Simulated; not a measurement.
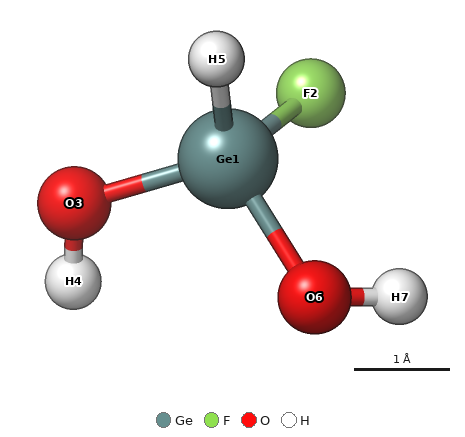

Figure 1. The input geometry (ball-and-stick view, seen at a tilt; atoms are numbered from 1 in the order of the input). Sticks mark near contacts. Bond lengths as drawn: F–Ge 1.75 Å, Ge–H 1.52 Å, Ge–O 1.76 to 1.77 Å and H–O 0.97 Å.

GeH₃O₂F: molecular dynamics (part 1 of 2)

GeH₃O₂F, computed with RKS B3LYP-D4/def2-SVP.

It belongs to a series of runs on one base structure; here: dynamics from the start. Figures and captions count atoms from 1; the log counts them from 0 in places.

### What the program printed
```
Engine: dft, aarch64-unknown-linux-gnu
Functional definition: B3LYP
  parameter a0 = 0.2
  parameter ax = 0.72
  parameter ac = 0.81
  exchange = (1 - a0 - ax)*slater_x + ax*b88_x + a0*exact_x
  correlation = (1 - ac)*vwn_rpa_c + ac*lyp_c
918 factors; integrals over basis functions are off by at most 3.6e-4 eV
mean field evaluation 1: about -63359.3462 eV, gradient 7.7e1 eV
mean field evaluation 2: about -63338.4870 eV, gradient 1.3e2 eV
mean field evaluation 4: about -63368.8541 eV, gradient 7.2e0 eV
mean field evaluation 8: about -63368.9433 eV, gradient 5.1e-2 eV
mean field -63368.94325757 eV, -2328.7657117032 hartree, gradient 1.8e-5 eV, S^2 0.000000; 0 other end points of the search recorded, 0 dependent functions left out
the calculation of the forces begins
reference -63368.94345771 eV, -2328.7657190584 hartree; 30, 30 occupied and 59, 59 virtual orbitals, 918 factors
md step     0: t =     0.00 fs  T =   342.9 K  F+E_penalty+E_count = -63369.12210107 eV  E_kin = 0.310224 eV  (25 SCF iters)
these checks for a lower state are left out or cut short: starts, cluster_reference, orbital_swaps, neighbouring_geometries, increment
918 factors; integrals over basis functions are off by at most 3.6e-4 eV
mean field evaluation 16: about -63368.9315 eV, gradient 4.3e-1 eV
mean field -63368.94277260 eV, -2328.7656938810 hartree, gradient 1.9e-5 eV, S^2 0.000000; 0 other end points of the search recorded, 0 dependent functions left out
the calculation of the forces begins
reference -63368.94297266 eV, -2328.7657012329 hartree; 30, 30 occupied and 59, 59 virtual orbitals, 918 factors
md step     1: t =     0.25 fs  T =   343.3 K  F+E_penalty+E_count = -63369.12158914 eV  E_kin = 0.310644 eV  (23 SCF iters)
[... from here on the SCF iterations and repeated set-up lines of each step are left out, up to the last step ...]
md step     2: t =     0.50 fs  T =   345.1 K  F+E_penalty+E_count = -63369.12008042 eV  E_kin = 0.312239 eV  (23 SCF iters)
md step     3: t =     0.75 fs  T =   344.7 K  F+E_penalty+E_count = -63369.11780189 eV  E_kin = 0.311853 eV  (24 SCF iters)
md step     4: t =     1.00 fs  T =   363.3 K  F+E_penalty+E_count = -63369.11502081 eV  E_kin = 0.328701 eV  (24 SCF iters)
md step     5: t =     1.25 fs  T =   348.4 K  F+E_penalty+E_count = -63369.11176541 eV  E_kin = 0.315243 eV  (25 SCF iters)
md step     6: t =     1.50 fs  T =   319.6 K  F+E_penalty+E_count = -63369.10788231 eV  E_kin = 0.289157 eV  (23 SCF iters)
md step     7: t =     1.75 fs  T =   307.8 K  F+E_penalty+E_count = -63369.10379550 eV  E_kin = 0.278489 eV  (23 SCF iters)
md step     8: t =     2.00 fs  T =   297.0 K  F+E_penalty+E_count = -63369.09955798 eV  E_kin = 0.268727 eV  (23 SCF iters)
md step     9: t =     2.25 fs  T =   280.8 K  F+E_penalty+E_count = -63369.09504347 eV  E_kin = 0.254108 eV  (23 SCF iters)
md step    10: t =     2.50 fs  T =   272.1 K  F+E_penalty+E_count = -63369.09072743 eV  E_kin = 0.246169 eV  (23 SCF iters)
md step    11: t =     2.75 fs  T =   272.1 K  F+E_penalty+E_count = -63369.08679873 eV  E_kin = 0.246165 eV  (23 SCF iters)
md step    12: t =     3.00 fs  T =   278.0 K  F+E_penalty+E_count = -63369.08303021 eV  E_kin = 0.251531 eV  (23 SCF iters)
md step    13: t =     3.25 fs  T =   268.4 K  F+E_penalty+E_count = -63369.07925422 eV  E_kin = 0.242811 eV  (23 SCF iters)
md step    14: t =     3.50 fs  T =   264.3 K  F+E_penalty+E_count = -63369.07543202 eV  E_kin = 0.239141 eV  (24 SCF iters)
md step    15: t =     3.75 fs  T =   264.5 K  F+E_penalty+E_count = -63369.07156599 eV  E_kin = 0.239355 eV  (24 SCF iters)
md step    16: t =     4.00 fs  T =   253.9 K  F+E_penalty+E_count = -63369.06752692 eV  E_kin = 0.229749 eV  (23 SCF iters)
md step    17: t =     4.25 fs  T =   242.1 K  F+E_penalty+E_count = -63369.06333087 eV  E_kin = 0.219026 eV  (22 SCF iters)
md step    18: t =     4.50 fs  T =   233.5 K  F+E_penalty+E_count = -63369.05877284 eV  E_kin = 0.211317 eV  (24 SCF iters)
md step    19: t =     4.75 fs  T =   223.6 K  F+E_penalty+E_count = -63369.05342373 eV  E_kin = 0.202350 eV  (25 SCF iters)
md step    20: t =     5.00 fs  T =   224.7 K  F+E_penalty+E_count = -63369.04721353 eV  E_kin = 0.203305 eV  (24 SCF iters)
md step    21: t =     5.25 fs  T =   214.0 K  F+E_penalty+E_count = -63369.04034206 eV  E_kin = 0.193629 eV  (26 SCF iters)
md step    22: t =     5.50 fs  T =   210.5 K  F+E_penalty+E_count = -63369.03316038 eV  E_kin = 0.190428 eV  (23 SCF iters)
md step    23: t =     5.75 fs  T =   200.0 K  F+E_penalty+E_count = -63369.02595627 eV  E_kin = 0.180967 eV  (22 SCF iters)
md step    24: t =     6.00 fs  T =   190.3 K  F+E_penalty+E_count = -63369.01882691 eV  E_kin = 0.172199 eV  (23 SCF iters)
md step    25: t =     6.25 fs  T =   188.6 K  F+E_penalty+E_count = -63369.01182747 eV  E_kin = 0.170689 eV  (23 SCF iters)
md step    26: t =     6.50 fs  T =   176.4 K  F+E_penalty+E_count = -63369.00481090 eV  E_kin = 0.159618 eV  (23 SCF iters)
md step    27: t =     6.75 fs  T =   170.6 K  F+E_penalty+E_count = -63368.99811380 eV  E_kin = 0.154384 eV  (23 SCF iters)
md step    28: t =     7.00 fs  T =   168.7 K  F+E_penalty+E_count = -63368.99183249 eV  E_kin = 0.152655 eV  (23 SCF iters)
md step    29: t =     7.25 fs  T =   168.7 K  F+E_penalty+E_count = -63368.98590984 eV  E_kin = 0.152633 eV  (23 SCF iters)
md step    30: t =     7.50 fs  T =   166.3 K  F+E_penalty+E_count = -63368.98034246 eV  E_kin = 0.150448 eV  (23 SCF iters)
md step    31: t =     7.75 fs  T =   157.8 K  F+E_penalty+E_count = -63368.97494701 eV  E_kin = 0.142795 eV  (23 SCF iters)
md step    32: t =     8.00 fs  T =   152.1 K  F+E_penalty+E_count = -63368.96979589 eV  E_kin = 0.137645 eV  (23 SCF iters)
md step    33: t =     8.25 fs  T =   139.5 K  F+E_penalty+E_count = -63368.96514798 eV  E_kin = 0.126260 eV  (23 SCF iters)
md step    34: t =     8.50 fs  T =   120.4 K  F+E_penalty+E_count = -63368.96125238 eV  E_kin = 0.108985 eV  (23 SCF iters)
md step    35: t =     8.75 fs  T =   115.1 K  F+E_penalty+E_count = -63368.95765957 eV  E_kin = 0.104148 eV  (23 SCF iters)
md step    36: t =     9.00 fs  T =    99.0 K  F+E_penalty+E_count = -63368.95396717 eV  E_kin = 0.089612 eV  (23 SCF iters)
md step    37: t =     9.25 fs  T =    98.6 K  F+E_penalty+E_count = -63368.95050090 eV  E_kin = 0.089204 eV  (23 SCF iters)
md step    38: t =     9.50 fs  T =    92.0 K  F+E_penalty+E_count = -63368.94731390 eV  E_kin = 0.083276 eV  (23 SCF iters)
md step    39: t =     9.75 fs  T =    95.1 K  F+E_penalty+E_count = -63368.94419251 eV  E_kin = 0.086067 eV  (23 SCF iters)
md step    40: t =    10.00 fs  T =    94.5 K  F+E_penalty+E_count = -63368.94107176 eV  E_kin = 0.085521 eV  (23 SCF iters)
md step    41: t =    10.25 fs  T =    89.8 K  F+E_penalty+E_count = -63368.93789886 eV  E_kin = 0.081295 eV  (23 SCF iters)
md step    42: t =    10.50 fs  T =    76.8 K  F+E_penalty+E_count = -63368.93502152 eV  E_kin = 0.069489 eV  (23 SCF iters)
md step    43: t =    10.75 fs  T =    76.7 K  F+E_penalty+E_count = -63368.93262581 eV  E_kin = 0.069386 eV  (23 SCF iters)
md step    44: t =    11.00 fs  T =    83.6 K  F+E_penalty+E_count = -63368.93061142 eV  E_kin = 0.075649 eV  (26 SCF iters)
md step    45: t =    11.25 fs  T =    87.7 K  F+E_penalty+E_count = -63368.92890034 eV  E_kin = 0.079360 eV  (23 SCF iters)
md step    46: t =    11.50 fs  T =    86.4 K  F+E_penalty+E_count = -63368.92736329 eV  E_kin = 0.078135 eV  (23 SCF iters)
md step    47: t =    11.75 fs  T =    81.0 K  F+E_penalty+E_count = -63368.92583205 eV  E_kin = 0.073296 eV  (22 SCF iters)
md step    48: t =    12.00 fs  T =    93.5 K  F+E_penalty+E_count = -63368.92442539 eV  E_kin = 0.084606 eV  (23 SCF iters)
md step    49: t =    12.25 fs  T =    86.8 K  F+E_penalty+E_count = -63368.92347344 eV  E_kin = 0.078549 eV  (23 SCF iters)
md step    50: t =    12.50 fs  T =    94.2 K  F+E_penalty+E_count = -63368.92320064 eV  E_kin = 0.085259 eV  (23 SCF iters)
md step    51: t =    12.75 fs  T =    91.0 K  F+E_penalty+E_count = -63368.92374878 eV  E_kin = 0.082323 eV  (20 SCF iters)
md step    52: t =    13.00 fs  T =    93.9 K  F+E_penalty+E_count = -63368.92525205 eV  E_kin = 0.084939 eV  (20 SCF iters)
md step    53: t =    13.25 fs  T =   102.6 K  F+E_penalty+E_count = -63368.92743645 eV  E_kin = 0.092792 eV  (23 SCF iters)
md step    54: t =    13.50 fs  T =    97.1 K  F+E_penalty+E_count = -63368.92968692 eV  E_kin = 0.087847 eV  (23 SCF iters)
md step    55: t =    13.75 fs  T =   106.6 K  F+E_penalty+E_count = -63368.93228347 eV  E_kin = 0.096463 eV  (23 SCF iters)
md step    56: t =    14.00 fs  T =   105.3 K  F+E_penalty+E_count = -63368.93539509 eV  E_kin = 0.095265 eV  (22 SCF iters)
md step    57: t =    14.25 fs  T =   133.9 K  F+E_penalty+E_count = -63368.93849419 eV  E_kin = 0.121156 eV  (23 SCF iters)
md step    58: t =    14.50 fs  T =   129.4 K  F+E_penalty+E_count = -63368.94109574 eV  E_kin = 0.117080 eV  (23 SCF iters)
md step    59: t =    14.75 fs  T =   140.0 K  F+E_penalty+E_count = -63368.94316173 eV  E_kin = 0.126713 eV  (23 SCF iters)
md step    60: t =    15.00 fs  T =   149.5 K  F+E_penalty+E_count = -63368.94447220 eV  E_kin = 0.135303 eV  (23 SCF iters)
md step    61: t =    15.25 fs  T =   147.9 K  F+E_penalty+E_count = -63368.94526641 eV  E_kin = 0.133781 eV  (23 SCF iters)
md step    62: t =    15.50 fs  T =   146.5 K  F+E_penalty+E_count = -63368.94623185 eV  E_kin = 0.132544 eV  (23 SCF iters)
md step    63: t =    15.75 fs  T =   144.1 K  F+E_penalty+E_count = -63368.94762281 eV  E_kin = 0.130365 eV  (23 SCF iters)
md step    64: t =    16.00 fs  T =   147.8 K  F+E_penalty+E_count = -63368.94957948 eV  E_kin = 0.133771 eV  (23 SCF iters)
md step    65: t =    16.25 fs  T =   150.3 K  F+E_penalty+E_count = -63368.95202434 eV  E_kin = 0.136000 eV  (23 SCF iters)
md step    66: t =    16.50 fs  T =   169.1 K  F+E_penalty+E_count = -63368.95548322 eV  E_kin = 0.153043 eV  (23 SCF iters)
md step    67: t =    16.75 fs  T =   192.2 K  F+E_penalty+E_count = -63368.96033979 eV  E_kin = 0.173893 eV  (26 SCF iters)
md step    68: t =    17.00 fs  T =   203.5 K  F+E_penalty+E_count = -63368.96601046 eV  E_kin = 0.184158 eV  (23 SCF iters)
md step    69: t =    17.25 fs  T =   216.8 K  F+E_penalty+E_count = -63368.97218435 eV  E_kin = 0.196129 eV  (23 SCF iters)
md step    70: t =    17.50 fs  T =   218.8 K  F+E_penalty+E_count = -63368.97880962 eV  E_kin = 0.197997 eV  (23 SCF iters)
md step    71: t =    17.75 fs  T =   223.2 K  F+E_penalty+E_count = -63368.98603356 eV  E_kin = 0.201951 eV  (24 SCF iters)
md step    72: t =    18.00 fs  T =   217.3 K  F+E_penalty+E_count = -63368.99354292 eV  E_kin = 0.196622 eV  (24 SCF iters)
md step    73: t =    18.25 fs  T =   232.7 K  F+E_penalty+E_count = -63369.00076601 eV  E_kin = 0.210542 eV  (24 SCF iters)
md step    74: t =    18.50 fs  T =   256.4 K  F+E_penalty+E_count = -63369.00757422 eV  E_kin = 0.232024 eV  (24 SCF iters)
md step    75: t =    18.75 fs  T =   247.8 K  F+E_penalty+E_count = -63369.01327644 eV  E_kin = 0.224191 eV  (24 SCF iters)
md step    76: t =    19.00 fs  T =   257.9 K  F+E_penalty+E_count = -63369.01768664 eV  E_kin = 0.233350 eV  (24 SCF iters)
md step    77: t =    19.25 fs  T =   279.1 K  F+E_penalty+E_count = -63369.02130519 eV  E_kin = 0.252502 eV  (24 SCF iters)
md step    78: t =    19.50 fs  T =   291.4 K  F+E_penalty+E_count = -63369.02421177 eV  E_kin = 0.263703 eV  (24 SCF iters)
md step    79: t =    19.75 fs  T =   300.5 K  F+E_penalty+E_count = -63369.02677764 eV  E_kin = 0.271875 eV  (24 SCF iters)
md step    80: t =    20.00 fs  T =   290.1 K  F+E_penalty+E_count = -63369.02975957 eV  E_kin = 0.262502 eV  (24 SCF iters)
md step    81: t =    20.25 fs  T =   283.6 K  F+E_penalty+E_count = -63369.03270694 eV  E_kin = 0.256574 eV  (24 SCF iters)
md step    82: t =    20.50 fs  T =   290.9 K  F+E_penalty+E_count = -63369.03570782 eV  E_kin = 0.263245 eV  (24 SCF iters)
md step    83: t =    20.75 fs  T =   282.2 K  F+E_penalty+E_count = -63369.03915944 eV  E_kin = 0.255358 eV  (24 SCF iters)
md step    84: t =    21.00 fs  T =   283.1 K  F+E_penalty+E_count = -63369.04310275 eV  E_kin = 0.256150 eV  (24 SCF iters)
md step    85: t =    21.25 fs  T =   283.4 K  F+E_penalty+E_count = -63369.04725689 eV  E_kin = 0.256445 eV  (24 SCF iters)
md step    86: t =    21.50 fs  T =   286.5 K  F+E_penalty+E_count = -63369.05132557 eV  E_kin = 0.259229 eV  (24 SCF iters)
md step    87: t =    21.75 fs  T =   283.7 K  F+E_penalty+E_count = -63369.05514910 eV  E_kin = 0.256660 eV  (24 SCF iters)
md step    88: t =    22.00 fs  T =   293.8 K  F+E_penalty+E_count = -63369.05821167 eV  E_kin = 0.265796 eV  (24 SCF iters)
md step    89: t =    22.25 fs  T =   296.7 K  F+E_penalty+E_count = -63369.06024077 eV  E_kin = 0.268444 eV  (26 SCF iters)
md step    90: t =    22.50 fs  T =   293.0 K  F+E_penalty+E_count = -63369.06113539 eV  E_kin = 0.265129 eV  (23 SCF iters)
md step    91: t =    22.75 fs  T =   295.5 K  F+E_penalty+E_count = -63369.06098614 eV  E_kin = 0.267332 eV  (23 SCF iters)
md step    92: t =    23.00 fs  T =   293.9 K  F+E_penalty+E_count = -63369.05988712 eV  E_kin = 0.265927 eV  (23 SCF iters)
md step    93: t =    23.25 fs  T =   296.7 K  F+E_penalty+E_count = -63369.05827400 eV  E_kin = 0.268475 eV  (23 SCF iters)
md step    94: t =    23.50 fs  T =   301.9 K  F+E_penalty+E_count = -63369.05648808 eV  E_kin = 0.273166 eV  (23 SCF iters)
md step    95: t =    23.75 fs  T =   314.9 K  F+E_penalty+E_count = -63369.05459665 eV  E_kin = 0.284947 eV  (23 SCF iters)
md step    96: t =    24.00 fs  T =   301.7 K  F+E_penalty+E_count = -63369.05255948 eV  E_kin = 0.272998 eV  (23 SCF iters)
md step    97: t =    24.25 fs  T =   289.7 K  F+E_penalty+E_count = -63369.05060373 eV  E_kin = 0.262172 eV  (23 SCF iters)
md step    98: t =    24.50 fs  T =   304.4 K  F+E_penalty+E_count = -63369.04887817 eV  E_kin = 0.275403 eV  (23 SCF iters)
md step    99: t =    24.75 fs  T =   315.0 K  F+E_penalty+E_count = -63369.04718802 eV  E_kin = 0.285015 eV  (24 SCF iters)
md step   100: t =    25.00 fs  T =   330.7 K  F+E_penalty+E_count = -63369.04531424 eV  E_kin = 0.299189 eV  (24 SCF iters)
md step   101: t =    25.25 fs  T =   311.1 K  F+E_penalty+E_count = -63369.04351261 eV  E_kin = 0.281453 eV  (24 SCF iters)
md step   102: t =    25.50 fs  T =   292.5 K  F+E_penalty+E_count = -63369.04196974 eV  E_kin = 0.264649 eV  (24 SCF iters)
md step   103: t =    25.75 fs  T =   294.4 K  F+E_penalty+E_count = -63369.04039789 eV  E_kin = 0.266339 eV  (24 SCF iters)
md step   104: t =    26.00 fs  T =   289.8 K  F+E_penalty+E_count = -63369.03860883 eV  E_kin = 0.262248 eV  (24 SCF iters)
md step   105: t =    26.25 fs  T =   272.5 K  F+E_penalty+E_count = -63369.03650114 eV  E_kin = 0.246589 eV  (24 SCF iters)
md step   106: t =    26.50 fs  T =   266.8 K  F+E_penalty+E_count = -63369.03430207 eV  E_kin = 0.241392 eV  (25 SCF iters)
md step   107: t =    26.75 fs  T =   245.6 K  F+E_penalty+E_count = -63369.03204185 eV  E_kin = 0.222183 eV  (24 SCF iters)
md step   108: t =    27.00 fs  T =   228.0 K  F+E_penalty+E_count = -63369.02944007 eV  E_kin = 0.206275 eV  (25 SCF iters)
md step   109: t =    27.25 fs  T =   207.0 K  F+E_penalty+E_count = -63369.02654546 eV  E_kin = 0.187292 eV  (24 SCF iters)
md step   110: t =    27.50 fs  T =   217.3 K  F+E_penalty+E_count = -63369.02346591 eV  E_kin = 0.196635 eV  (23 SCF iters)
md step   111: t =    27.75 fs  T =   204.6 K  F+E_penalty+E_count = -63369.02052452 eV  E_kin = 0.185143 eV  (26 SCF iters)
md step   112: t =    28.00 fs  T =   207.8 K  F+E_penalty+E_count = -63369.01790989 eV  E_kin = 0.188056 eV  (24 SCF iters)
md step   113: t =    28.25 fs  T =   196.3 K  F+E_penalty+E_count = -63369.01511800 eV  E_kin = 0.177637 eV  (24 SCF iters)
md step   114: t =    28.50 fs  T =   202.5 K  F+E_penalty+E_count = -63369.01205606 eV  E_kin = 0.183249 eV  (24 SCF iters)
md step   115: t =    28.75 fs  T =   201.6 K  F+E_penalty+E_count = -63369.00882906 eV  E_kin = 0.182370 eV  (24 SCF iters)
md step   116: t =    29.00 fs  T =   190.7 K  F+E_penalty+E_count = -63369.00540549 eV  E_kin = 0.172519 eV  (24 SCF iters)
md step   117: t =    29.25 fs  T =   191.6 K  F+E_penalty+E_count = -63369.00181752 eV  E_kin = 0.173336 eV  (24 SCF iters)
md step   118: t =    29.50 fs  T =   194.3 K  F+E_penalty+E_count = -63368.99792636 eV  E_kin = 0.175781 eV  (24 SCF iters)
md step   119: t =    29.75 fs  T =   194.3 K  F+E_penalty+E_count = -63368.99353465 eV  E_kin = 0.175815 eV  (24 SCF iters)
md step   120: t =    30.00 fs  T =   179.5 K  F+E_penalty+E_count = -63368.98887108 eV  E_kin = 0.162427 eV  (24 SCF iters)
md step   121: t =    30.25 fs  T =   166.7 K  F+E_penalty+E_count = -63368.98416213 eV  E_kin = 0.150792 eV  (24 SCF iters)
md step   122: t =    30.50 fs  T =   156.7 K  F+E_penalty+E_count = -63368.97951426 eV  E_kin = 0.141752 eV  (23 SCF iters)
md step   123: t =    30.75 fs  T =   168.6 K  F+E_penalty+E_count = -63368.97475599 eV  E_kin = 0.152580 eV  (23 SCF iters)
md step   124: t =    31.00 fs  T =   169.1 K  F+E_penalty+E_count = -63368.96978847 eV  E_kin = 0.152984 eV  (23 SCF iters)
md step   125: t =    31.25 fs  T =   171.7 K  F+E_penalty+E_count = -63368.96483317 eV  E_kin = 0.155359 eV  (23 SCF iters)
md step   126: t =    31.50 fs  T =   161.7 K  F+E_penalty+E_count = -63368.96033385 eV  E_kin = 0.146339 eV  (23 SCF iters)
md step   127: t =    31.75 fs  T =   173.5 K  F+E_penalty+E_count = -63368.95609931 eV  E_kin = 0.156959 eV  (23 SCF iters)
md step   128: t =    32.00 fs  T =   179.2 K  F+E_penalty+E_count = -63368.95185254 eV  E_kin = 0.162159 eV  (23 SCF iters)
md step   129: t =    32.25 fs  T =   186.8 K  F+E_penalty+E_count = -63368.94816323 eV  E_kin = 0.169031 eV  (23 SCF iters)
md step   130: t =    32.50 fs  T =   182.5 K  F+E_penalty+E_count = -63368.94529778 eV  E_kin = 0.165141 eV  (22 SCF iters)
md step   131: t =    32.75 fs  T =   185.5 K  F+E_penalty+E_count = -63368.94311479 eV  E_kin = 0.167886 eV  (23 SCF iters)
md step   132: t =    33.00 fs  T =   173.5 K  F+E_penalty+E_count = -63368.94151741 eV  E_kin = 0.157026 eV  (23 SCF iters)
md step   133: t =    33.25 fs  T =   158.6 K  F+E_penalty+E_count = -63368.94061810 eV  E_kin = 0.143495 eV  (23 SCF iters)
md step   134: t =    33.50 fs  T =   141.6 K  F+E_penalty+E_count = -63368.94035322 eV  E_kin = 0.128112 eV  (26 SCF iters)
md step   135: t =    33.75 fs  T =   139.7 K  F+E_penalty+E_count = -63368.94053792 eV  E_kin = 0.126389 eV  (23 SCF iters)
md step   136: t =    34.00 fs  T =   136.9 K  F+E_penalty+E_count = -63368.94120049 eV  E_kin = 0.123829 eV  (23 SCF iters)
md step   137: t =    34.25 fs  T =   140.9 K  F+E_penalty+E_count = -63368.94214745 eV  E_kin = 0.127499 eV  (23 SCF iters)
md step   138: t =    34.50 fs  T =   139.3 K  F+E_penalty+E_count = -63368.94318241 eV  E_kin = 0.126021 eV  (23 SCF iters)
md step   139: t =    34.75 fs  T =   143.7 K  F+E_penalty+E_count = -63368.94448094 eV  E_kin = 0.130020 eV  (23 SCF iters)
md step   140: t =    35.00 fs  T =   133.0 K  F+E_penalty+E_count = -63368.94593508 eV  E_kin = 0.120355 eV  (23 SCF iters)
md step   141: t =    35.25 fs  T =   151.9 K  F+E_penalty+E_count = -63368.94746878 eV  E_kin = 0.137430 eV  (23 SCF iters)
md step   142: t =    35.50 fs  T =   160.3 K  F+E_penalty+E_count = -63368.94895057 eV  E_kin = 0.144999 eV  (22 SCF iters)
md step   143: t =    35.75 fs  T =   172.4 K  F+E_penalty+E_count = -63368.95036400 eV  E_kin = 0.155961 eV  (23 SCF iters)
md step   144: t =    36.00 fs  T =   171.0 K  F+E_penalty+E_count = -63368.95161121 eV  E_kin = 0.154693 eV  (23 SCF iters)
md step   145: t =    36.25 fs  T =   176.4 K  F+E_penalty+E_count = -63368.95243873 eV  E_kin = 0.159629 eV  (23 SCF iters)
md step   146: t =    36.50 fs  T =   181.3 K  F+E_penalty+E_count = -63368.95314478 eV  E_kin = 0.164036 eV  (23 SCF iters)
md step   147: t =    36.75 fs  T =   184.8 K  F+E_penalty+E_count = -63368.95394502 eV  E_kin = 0.167170 eV  (23 SCF iters)
md step   148: t =    37.00 fs  T =   184.9 K  F+E_penalty+E_count = -63368.95459528 eV  E_kin = 0.167322 eV  (23 SCF iters)
md step   149: t =    37.25 fs  T =   191.4 K  F+E_penalty+E_count = -63368.95508210 eV  E_kin = 0.173172 eV  (23 SCF iters)
these checks for a lower state are left out or cut short: starts, cluster_reference, orbital_swaps, neighbouring_geometries, increment
918 factors; integrals over basis functions are off by at most 3.4e-4 eV
mean field -63368.77652730 eV, -2328.7595844788 hartree, gradient 1.7e-5 eV, S^2 0.000000; 0 other end points of the search recorded, 0 dependent functions left out
the calculation of the forces begins
reference -63368.77672683 eV, -2328.7595918114 hartree; 30, 30 occupied and 59, 59 virtual orbitals, 918 factors
918 factors; integrals over basis functions are off by at most 3.4e-4 eV
mean field -63368.77652730 eV, -2328.7595844788 hartree, gradient 1.7e-5 eV, S^2 0.000000; 1 other end points of the search recorded, 0 dependent functions left out
the calculation of the forces begins
reference -63368.77672683 eV, -2328.7595918114 hartree; 30, 30 occupied and 59, 59 virtual orbitals, 918 factors
md step   150: t =    37.50 fs  T =   190.7 K  F+E_penalty+E_count = -63368.95542522 eV  E_kin = 0.172517 eV  (26 SCF iters)
```

The B3LYP-D4/def2-SVP dynamics run behind this (7 atoms in its input) took 4.3 min on 2 threads of Arm Neoverse V1, with a peak memory of 0.18 GiB. Command: `dft run input.yaml --threads 2 --pin off --max-ram 3072MiB --backend cpu --events-out ev --progress --plain --runs-dir out`. The host was shared, and the program was a development build.
